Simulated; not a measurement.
```sh
dft run in.yaml --threads 2 --pin off --events-out ev --progress --plain --max-ram 4352MiB
```

```yaml
crystal:
  periodic: [false, false, false]
  atoms:
    - {symbol: F, position_ang: [-0.797641, -2.351868, 0.848639]}
    - {symbol: Si, position_ang: [-0.510246, -0.826868, 0.876420]}
    - {symbol: C, position_ang: [0.179953, -0.057128, -0.485615]}
    - {symbol: Si, position_ang: [0.722814, 1.299183, -1.178859]}
    - {symbol: H, position_ang: [-0.900604, -0.230153, 2.156428]}
    - {symbol: H, position_ang: [1.305724, 2.166833, -2.217012]}
basis:
  gaussian: {orbitals: def2-TZVPP}
total_charge: 1
hamiltonian: {xc: pbe0, dispersion: d4}
output: {orbitals: {seedname: orbitals}}
```

What structure does this define?

Formula CH₂FSi₂⁺. This geometry has Cs symmetry. All atoms lie on one plane. Coordination: 1 Si trigonal planar; 1 C bent; 1 Si bent.

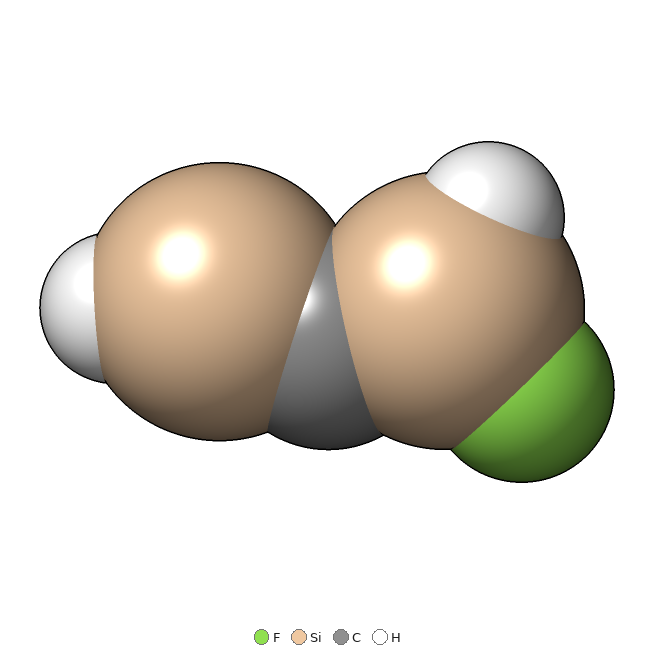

A run of the PBE0-D4/def2-TZVPP calculation behind this (6 atoms in its input) took 3.2 s (wall time) on 2 threads of Intel Xeon Platinum 8259CL. The host was shared with other jobs. The program was a development build.
